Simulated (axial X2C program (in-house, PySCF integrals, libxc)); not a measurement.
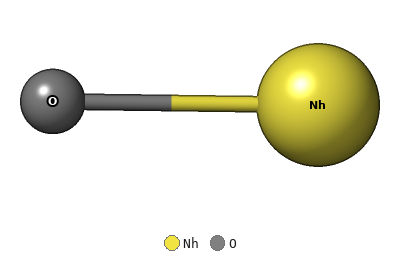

**Figure 1.** The molecule at the reference distance of 3.185 Å.

# Relativistic diatomic calculation for NhO⁺

- system: NhO⁺, single determinant with Ω = 1. The distance is the PBE0 minimum at charge 1.
- method: expectation values, HF and Kohn-Sham, two-component X2C with atomic mean-field Coulomb and Gaunt terms, Nh dyall-cv3z, O dyall-av3z (cores contracted) (axial X2C program (in-house, PySCF integrals, libxc))

### Input file
```
{"zs": [113, 8], "q": 1, "bas": ["dyall-cv3z", "dyall-av3z"], "r0": 1.93, "levels": ["PBE0", "HF", "PBE50", "TPSSh", "BHandHLYP"], "nst": 3}
```

The line is the task of a batch: nuclear charges, charge, bases, the levels to run, a first guess of the distance and further settings. This report covers the levels named above. The log is that of the reference distance, started from orbitals converged before.

Hardware: 1 thread of Arm Neoverse N1, 16 GiB of memory available, shared host.

The run was one of a batch that the task file lists, launched with:
```bash
python <driver script> task.json out
```

### Log
```
two-component X2C + atomic mean field  PBE0
basis functions 236  fitting functions 1167  grid points 5084
iter        total energy     max residual
   1     -48511.740311231     3.03e-05
   2     -48511.740311228     4.08e-05
   3     -48511.740311248     7.97e-06
   4     -48511.740311250     4.93e-06
   5     -48511.740311251     2.33e-06
converged
one-electron -65296.16428487  Coulomb 17442.92547045  exact exchange -181.88733045  xc functional -562.34820721  nuclear repulsion 150.19660869  atomic mean-field constant -64.46256786
```

### Expectation values by level of theory

```
                                             quantity   PBE0      HF  PBE50  TPSSh  BHandHLYP
effective field for an electron dipole moment (GV/cm)   35.0    57.5   33.3   28.8       33.6
           field gradient at the first nucleus (a.u.)  −1.77  −0.953  −1.31  −2.02      −1.32
          field gradient at the second nucleus (a.u.)  −3.40   −3.36  −3.41  −3.39      −3.45
                           A∥/gI, first nucleus (MHz)   −266    −137   −170   −282       −172
                          A∥/gI, second nucleus (MHz)   −198    −124   −182   −205       −155
```

Each column comes from one determinant with 2 or more unpaired spinors, which can mix states, in a basis with contracted cores. The levels disagree widely: A∥/gI at the first nucleus runs from −282 to −137 MHz and the field gradient at the first nucleus runs from −2.02 to −0.953 a.u. They may not all have settled in the same state, and these values aren't reliable properties of the molecule.

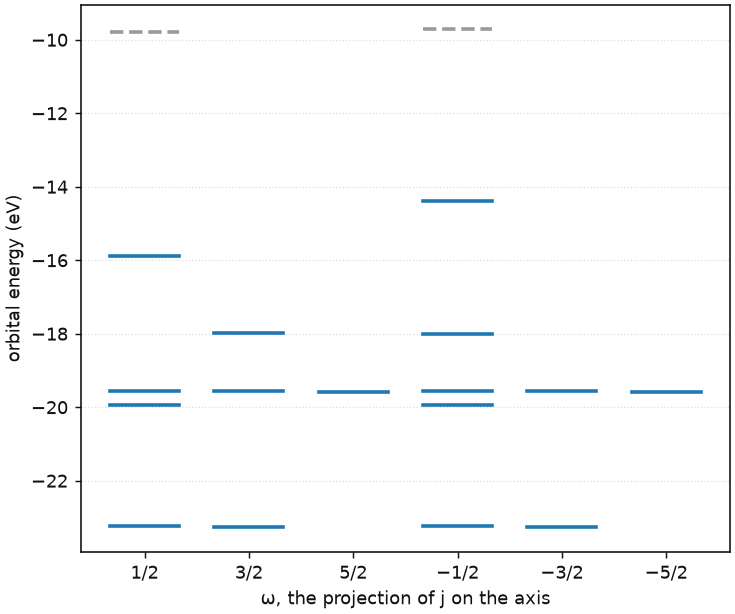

**Figure 2.** Orbital energies (PBE0) near the frontier at 3.19 Å, filled (solid) and empty (dashed). The highest filled spinor (−1/2; 95 % O p, 3 % Nh p) lies at −14.39 eV, the lowest empty one (1/2; 90 % Nh p, 9 % O p) at −9.79 eV.

### Summary

```tsv
quantity	value
outcome	converged; the levels of theory disagree widely
wall time	13 s
peak memory	0.46 GiB
```
